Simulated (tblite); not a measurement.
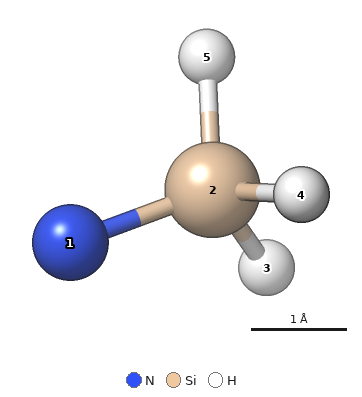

Figure 1. The structure (ball-and-stick view, seen at a tilt; atoms are numbered from 1 in the order of the input). Bond lengths as drawn: H–Si 1.48 Å and N–Si 1.66 Å.

# Frequency calculation, with input and output: SiNH$_{3}$

SiNH$_{3}$, multiplicity 3, SMILES [N][SiH3], computed with GFN2-xTB harmonic vibrations, gas phase (tblite 0.8.0).

The input
```
{"job": {"kind": "ir", "xc": "GFN2-xTB", "basis": "xTB"}, "charge": 0, "multiplicity": 3}
N      1.639335    -0.030866    -0.155756
Si    -0.009609     0.001035    -0.007596
H     -0.532472     1.365963    -0.210930
H     -0.423874    -0.447220     1.336177
H     -0.656136    -0.883207    -0.996265
```

The first line tells a small driver script what to run in tblite; the rest is the geometry in Å.

Machine: 1 CPU thread, shared host.

Command:
```bash
OMP_NUM_THREADS=1 python <driver script> task.json out
```

Output
```
mode    cm-1     km/mol
  1     294.9     13.18
  2     297.9     14.03
  3     685.7     36.04
  4     703.0     44.35
  5     705.6     44.51
  6    1062.7      3.64
  7    2074.8    114.97
  8    2076.5    116.80
  9    2143.0      0.63
ZPE 60.076  H(298)-E 73.195  G(298)-E -3.466 kJ/mol  S 257.12 J/(mol K)
```

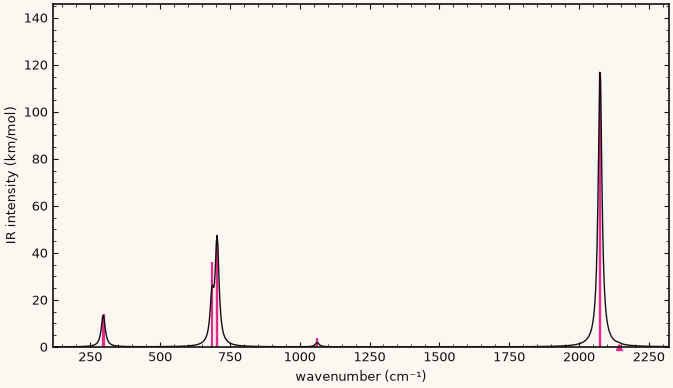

Figure 2. Harmonic infrared spectrum, unscaled: sticks (degenerate modes added up, dark ones marked on the axis) with a Lorentzian envelope of 16 cm⁻¹ full width, scaled to the tallest stick. 9 modes from 295 to 2143 cm⁻¹, none imaginary. The strongest line is at 2076 cm⁻¹ (117 km/mol). All modes, in cm⁻¹ (km/mol): 295 (13.2), 298 (14.0), 686 (36), 703 (44), 706 (45), 1063 (3.6), 2075 (115), 2076 (117), 2143 (0.6).

Results in brief

```tsv
quantity	value
outcome	converged
total energy	−163.7061 eV
zero-point energy	14.3590 kcal/mol
peak memory	0.19 GiB
```

Time and hardware: the GFN2-xTB harmonic vibrations run behind this (5 atoms in its input) needed 0.09 s of wall time on one thread of Intel Xeon at 2.8 GHz. The machine was shared with other jobs.
